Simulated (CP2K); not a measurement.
# C3H10Si (trimethylsilane): PM3

Aim: the vertical ionisation energy of C3H10Si (trimethylsilane) at PM3, from 2 runs. 

Program for the calculation: CP2K 2026.2.

3 further runs of the same task are left out: 2 that didn't finish, 1 set aside as unsound or not needed.

### 1 The molecule

C3H10Si has 14 atoms, charge 0, and is taken as a singlet. SMILES: `C[SiH](C)C`. Geometry: relaxed at PBE0-D4/def2-TZVP.

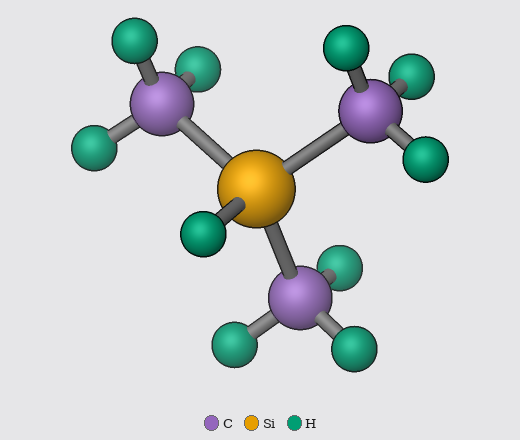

The structure, seen from a chosen angle (carbon purple, silicon amber, hydrogen teal).

### 2 The energy at PM3

Input file molecule.pdb:

```
HETATM    1 C    MOL A   1      -0.957   1.083  -1.038  1.00  0.00           C
HETATM    2 Si   MOL A   1      -0.339  -0.015   0.349  1.00  0.00          SI
HETATM    3 C    MOL A   1       1.239   0.684   1.078  1.00  0.00           C
HETATM    4 C    MOL A   1      -0.051  -1.757  -0.278  1.00  0.00           C
HETATM    5 H    MOL A   1      -1.888   0.697  -1.461  1.00  0.00           H
HETATM    6 H    MOL A   1      -1.146   2.099  -0.683  1.00  0.00           H
HETATM    7 H    MOL A   1      -0.222   1.141  -1.846  1.00  0.00           H
HETATM    8 H    MOL A   1      -1.380  -0.059   1.420  1.00  0.00           H
HETATM    9 H    MOL A   1       2.029   0.734   0.323  1.00  0.00           H
HETATM   10 H    MOL A   1       1.602   0.064   1.901  1.00  0.00           H
HETATM   11 H    MOL A   1       1.082   1.694   1.464  1.00  0.00           H
HETATM   12 H    MOL A   1      -0.969  -2.184  -0.690  1.00  0.00           H
HETATM   13 H    MOL A   1       0.707  -1.767  -1.066  1.00  0.00           H
HETATM   14 H    MOL A   1       0.292  -2.413   0.526  1.00  0.00           H
END
```

Input file run.inp:

```
&GLOBAL
 PROJECT_NAME run
 RUN_TYPE ENERGY
 PRINT_LEVEL MEDIUM
&END GLOBAL
&FORCE_EVAL
 METHOD QUICKSTEP
 &DFT
  &QS
   METHOD PM3
   EPS_DEFAULT 1.0E-10
   &SE
    &COULOMB
     CUTOFF [angstrom] 50
     RC_RANGE [angstrom] 0
    &END COULOMB
    &EXCHANGE
     CUTOFF [angstrom] 50
     RC_RANGE [angstrom] 0
    &END EXCHANGE
   &END SE
  &END QS
  &POISSON
   PERIODIC NONE
   POISSON_SOLVER ANALYTIC
  &END POISSON
  &SCF
   SCF_GUESS ATOMIC
   EPS_SCF 1.0E-06
   MAX_SCF 100
   ADDED_MOS 2
   &DIAGONALIZATION
    ALGORITHM STANDARD
   &END DIAGONALIZATION
   &MIXING
    METHOD DIRECT_P_MIXING
    ALPHA 0.4
   &END MIXING
  &END SCF
  &PRINT
   &MOMENTS
    PERIODIC F
    REFERENCE COM
    MAX_MOMENT 1
   &END MOMENTS
   &MO ON
    ENERGIES T
    OCCUPATION_NUMBERS T
    NDIGITS 6
    &EACH
     QS_SCF 0
    &END EACH
    ADD_LAST NUMERIC
   &END MO
   &HIRSHFELD OFF
   &END HIRSHFELD
  &END PRINT
 &END DFT
 &SUBSYS
  &CELL
   ABC 19.9 20.5 19.7
   PERIODIC NONE
  &END CELL
  &TOPOLOGY
   COORD_FILE_NAME molecule.pdb
   COORD_FILE_FORMAT PDB
   CONN_FILE_FORMAT OFF
   &CENTER_COORDINATES
   &END CENTER_COORDINATES
  &END TOPOLOGY
 &END SUBSYS
&END FORCE_EVAL
```

Run with:

```sh
$ OMP_NUM_THREADS=1 cp2k.psmp -i run.inp -o run.out
```

The log of the run:

```text
CP2K| version string:                                       CP2K version 2026.2
[...]
 GLOBAL| Method name                                                        CP2K
[...]
 GLOBAL| Run type                                                         ENERGY
[...]
                             - Atoms:                                         14
[...]
                             - Spherical basis functions:                     26
[...]
 Number of electrons:                                                         26
[...]
     1 P_Mix/Diag. 0.40E+00    0.0     0.80404075       -14.2090536597 -1.42E+01
[...]
    15 DIIS/Diag.  0.20E-06    0.0     0.00000084       -21.4377172531 -1.49E-11
  *** SCF run converged in    15 steps ***
  Core-core repulsion energy [eV]:                           1556.72595563933692
  Core Hamiltonian energy [eV]:                              -840.54809448793162
  Two-electron integral energy [eV]:                        -2599.05562866853325
  Electronic energy [eV]:                                   -2140.07590882219802
  Total energy [eV]:                                         -583.34995318286133
  Atomic reference energy [eV]:                               581.73644724584869
  Heat of formation [kcal/mol]:                               -37.20833378554207
[...]
 SE_DIPOLE| Moment [Debye]         -0.25868408      -0.00891034       0.26642348
 SE_DIPOLE| Derivative [a.u.]       0.00000000       0.00000000       0.00000000
 ENERGY| Total FORCE_EVAL ( QS ) energy [hartree]            -21.437717253116080
[...]
```

It took 0.28 s on 1 thread of Arm Neoverse V1, shared host.

### 3 The doublet cation

molecule.pdb is that of step 2.

Input file run.inp:

```
&GLOBAL
    PROJECT run
    RUN_TYPE ENERGY
    PRINT_LEVEL MEDIUM
&END
&FORCE_EVAL
    METHOD QS
    &DFT
        CHARGE 1
        MULTIPLICITY 2
        UKS T
        ! Quickstep
        &QS
            METHOD PM3
            EPS_DEFAULT 1.0E-10
            &SE
                &COULOMB
                    CUTOFF [angstrom] 50
                    RC_RANGE [angstrom] 0
                &END
                &EXCHANGE
                    CUTOFF [angstrom] 50
                    RC_RANGE [angstrom] 0
                &END
            &END
        &END
        ! isolated system
        &POISSON
            PERIODIC NONE
            POISSON_SOLVER ANALYTIC
        &END
        &SCF
            SCF_GUESS ATOMIC
            EPS_SCF 1.0E-06
            MAX_SCF 100
            ADDED_MOS 2
            &DIAGONALIZATION
                ALGORITHM STANDARD
            &END
            &MIXING
                METHOD DIRECT_P_MIXING
                ALPHA 0.4
            &END
        &END
        ! extra output
        &PRINT
            &MOMENTS
                PERIODIC F
                REFERENCE COM
                MAX_MOMENT 1
            &END
            &MO ON
                ENERGIES T
                OCCUPATION_NUMBERS T
                NDIGITS 6
                &EACH
                    QS_SCF 0
                &END
                ADD_LAST NUMERIC
            &END
            &HIRSHFELD OFF
            &END
        &END
    &END
    ! atoms, cell and kinds
    &SUBSYS
        ! box in angstrom
        &CELL
            ABC 19.9 20.5 19.7
            PERIODIC NONE
        &END
        &TOPOLOGY
            COORD_FILE_NAME molecule.pdb
            COORD_FILE_FORMAT PDB
            CONN_FILE_FORMAT OFF
            &CENTER_COORDINATES
            &END
        &END
    &END
&END
```

Run with:

```sh
$ OMP_NUM_THREADS=1 cp2k.psmp -i run.inp -o run.out
```

The log of the run:

```text
CP2K| version string:                                       CP2K version 2026.2
[...]
 GLOBAL| Method name                                                        CP2K
[...]
 GLOBAL| Run type                                                         ENERGY
[...]
                             - Atoms:                                         14
[...]
                             - Spherical basis functions:                     26
[...]
 Number of electrons:                                                         13
[...]
     1 P_Mix/Diag. 0.40E+00    0.0     0.40658846       -13.8601678837 -1.39E+01
[...]
    24 DIIS/Diag.  0.28E-06    0.0     0.00000068       -21.0657393993 -8.30E-12
  *** SCF run converged in    24 steps ***
  Core-core repulsion energy [eV]:                           1556.72595563933692
  Core Hamiltonian energy [eV]:                              -823.77117615943939
  Two-electron integral energy [eV]:                        -2612.36540099133117
  Electronic energy [eV]:                                   -2129.95387665510543
  Total energy [eV]:                                         -573.22792101576806
  Atomic reference energy [eV]:                               581.73644724584869
  Heat of formation [kcal/mol]:                               196.21129165352434
[...]
 SE_DIPOLE| Moment [Debye]          1.03479530       0.04169520      -1.06011706
 SE_DIPOLE| Derivative [a.u.]       0.00000000       0.00000000       0.00000000
 ENERGY| Total FORCE_EVAL ( QS ) energy [hartree]            -21.065739399271855
[...]
```

Run time: 0.3 s. Hardware: 1 thread of Arm Neoverse V1, shared host.

### 4 What came out

Level: PM3.

| quantity | value |
| --- | --- |
| singlet C3H10Si: total energy | -21.43772 Eh |
| singlet C3H10Si: dipole moment | 0.37 D |
| singlet C3H10Si: HOMO energy | -10.50 eV |
| singlet C3H10Si: LUMO energy | 0.95 eV |
| singlet C3H10Si: HOMO–LUMO gap | 11.46 eV |
| singlet C3H10Si: heat of formation | -37.2 kcal/mol |
| doublet cation: total energy | -21.06574 Eh |
| doublet cation: HOMO energy (highest over α and β) | -15.46 eV |
| doublet cation: LUMO energy (lowest over α and β) | -9.81 eV |
| doublet cation: heat of formation | 196.2 kcal/mol |
| vertical ionisation energy (to the doublet cation) | 10.122 eV |

What this shows: The vertical ionisation energy comes to 10.12 eV (233 kcal/mol).
